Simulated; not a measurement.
# Bands of hBN bilayer along high-symmetry lines

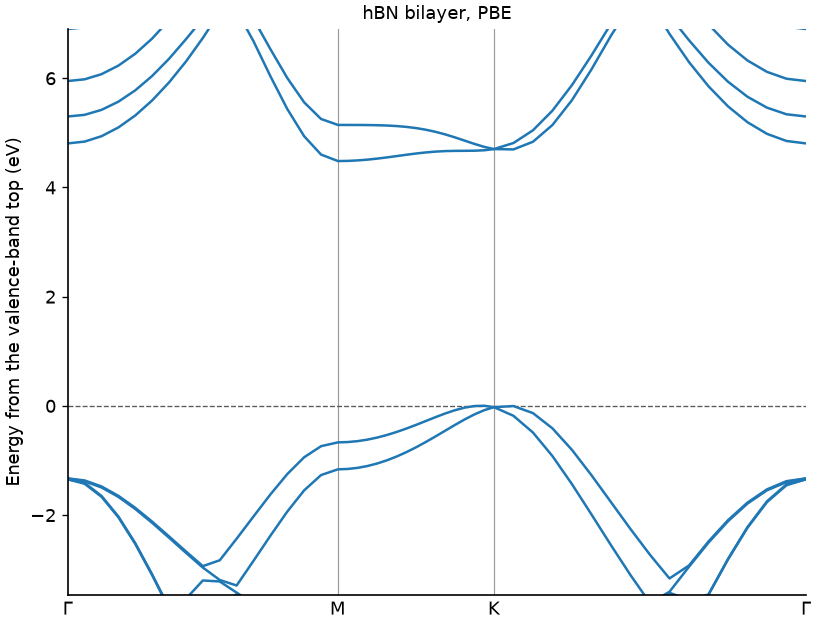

HBN bilayer; a = 2.508 Å in the plane. The plot shows bands calculated with the PBE functional (a plane-wave cutoff of 420 eV and 24 × 24 × 1 k-points). Zero is the top of the valence band.

On the lines shown, the highest filled state is between K and M (about 6 % of the way from K), the lowest empty one at M. The gap between them is 4.48 eV and indirect; the smallest vertical gap is 4.68 eV, between K and M (about 12 % of the way from K). Another maximum, between K and Γ (about 6 % of the way from K), lies only 5 meV lower. PBE as a rule gives too small a gap, so the measured one is probably larger.

Measured cost: 16 s on 2 threads of Arm Neoverse N1, shared host (SCF, bands and DOS, PBE-D3(BJ), BN, 4 atoms, k-mesh 24×24×1, cutoff 420 eV).
